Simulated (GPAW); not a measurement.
# HgSe: crystal density minus free atoms

HgSe (space group F4̄3m, No. 216), a = 6.284 Å. The map shows the electron density less that of free, spherical, neutral atoms set at the same places, in a plane through a Hg atom and its nearest Se neighbour. It comes from a density by PBE in GPAW (a 450 eV cutoff and 5 × 5 × 5 k-points). The cell and the atoms were relaxed with PBE first. Red marks more electrons than in the free atoms, blue fewer; grey discs hide the 0.65 Å about each nucleus in or near the plane.

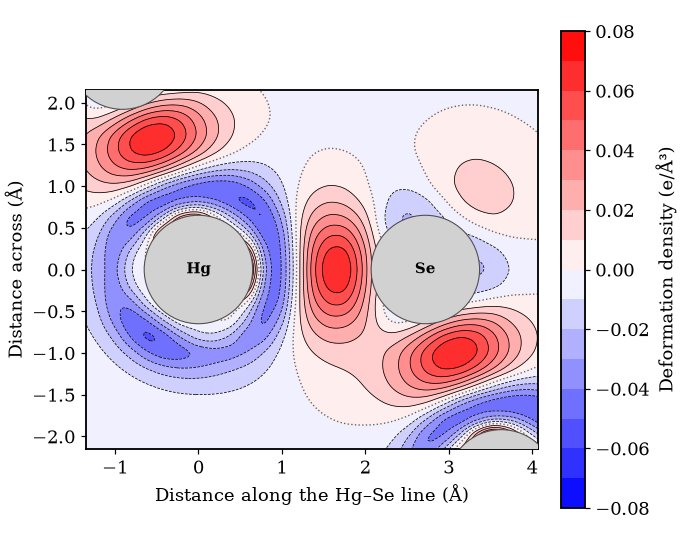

Hg and Se are 2.72 Å apart. Halfway between them the deformation density is 0.047 e/Å³. Counted over the region closer to an atom than to any other, the charges are Se −0.27 e and Hg +0.27 e (positive where electrons were lost). In the whole cell, more than half an ångström from the nuclei, the deformation density runs from −0.060 to 0.133 e/Å³.

Unless a measurement is named, the values are calculated.

Run time: 4.6 s on 4 MPI ranks of Intel Xeon 6975P-C (Granite Rapids), shared host (GPAW, SCF and density, PBE, HgSe, 2 atoms, k-mesh 5×5×5, cutoff 450 eV).
